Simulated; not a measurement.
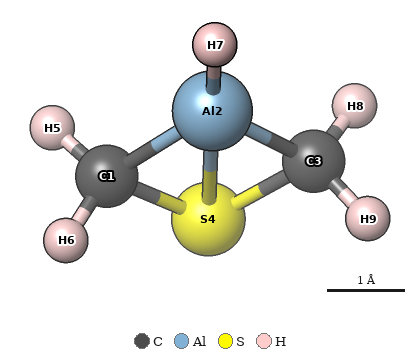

The structure (ball-and-stick view, seen at a tilt; atoms are numbered from 1 in the order of the input). Sticks mark near contacts.

Single-point calculation, with input and output: C2H5AlS (charge +1)

C2H5AlS, charge +1, multiplicity 2, set up with UKS wB97X-V/6-31G*.

The geometry comes from this level: PBE0-D4/def2-TZVP.

## Input
```yaml
crystal:
  periodic: [false, false, false]
  atoms:
    - {symbol: C, position_ang: [-0.573633, 0.949728, -0.844152]}
    - {symbol: Al, position_ang: [1.063189, 0.044030, -0.281272]}
    - {symbol: C, position_ang: [0.005010, -0.986963, 0.996861]}
    - {symbol: S, position_ang: [-1.460715, -0.075810, 0.385942]}
    - {symbol: H, position_ang: [-0.941381, 0.767323, -1.856295]}
    - {symbol: H, position_ang: [-0.675092, 2.014759, -0.624243]}
    - {symbol: H, position_ang: [2.597818, 0.114267, -0.689713]}
    - {symbol: H, position_ang: [-0.095996, -2.062146, 0.833390]}
    - {symbol: H, position_ang: [0.169301, -0.811386, 2.062284]}
basis:
  gaussian: {orbitals: "6-31G*", final_grid: {core_spheres: 8, valence_spheres: 7, degree: 23}}
total_charge: 1
magnetization: {spin_polarized: true, initial_magnetization: 1}
hamiltonian: {xc: {name: wB97X-V}}
charge: 1
output: {forces: true}
```

Hardware: 2 threads of Arm Neoverse V1, 23 GiB of memory available, shared host.

Command:
```bash
dft run in.yaml --threads 2 --pin off --events-out ev --progress --plain --max-ram 4352MiB
```

## Output
```
Error: YAML parse error: error: line 18 column 1: unknown field `charge`, expected one of crystal, accuracy, basis, kpoints, hamiltonian, magnetization, projection, total_charge, correlation, batch, efield, external_charges, scf, relax, neb, saddle, md, ramp, phonons, dielectric, real_time, elastic, magnetic_configurations, gw, evaluate, workflow, output, checkpoint, execution
  --> <input>:18:1
   |
16 | magnetization: {spin_polarized: true, initial_magnetization: 1}
17 | hamiltonian: {xc: {name: wB97X-V}}
18 | charge: 1
   | ^ unknown field `charge`, expected one of crystal, accuracy, basis, kpoints, hamiltonian, magnetization, projection, total_charge, correlation, batch, efield, external_charges, scf, relax, neb, saddle, md, ramp, phonons, dielectric, real_time, elastic, magnetic_configurations, gw, evaluate, workflow, output, checkpoint, execution
19 | output: {forces: true}
   |
```

## What the run reported

```json
{"quantity": "outcome", "value": "refused by the program"}
```

## Diagnosis

The input was spoiled on purpose: key. The program refused the input: “YAML parse error: error: line 18 column 1: unknown field `charge`, expected one of crystal, accuracy, basis, kpoints, hamiltonian, magnetization, projection, total_charge, correlation, batch, efield, external_charges, scf, relax, neb, saddle, md, ramp, phonons, dielectric, real_time, elastic, magnetic_configurations, …”

Timing: the run behind this (9 atoms in its input) lasted 0.05 s of wall time on 2 threads of Arm Neoverse V1. The machine was shared with other jobs. The program was a development build.
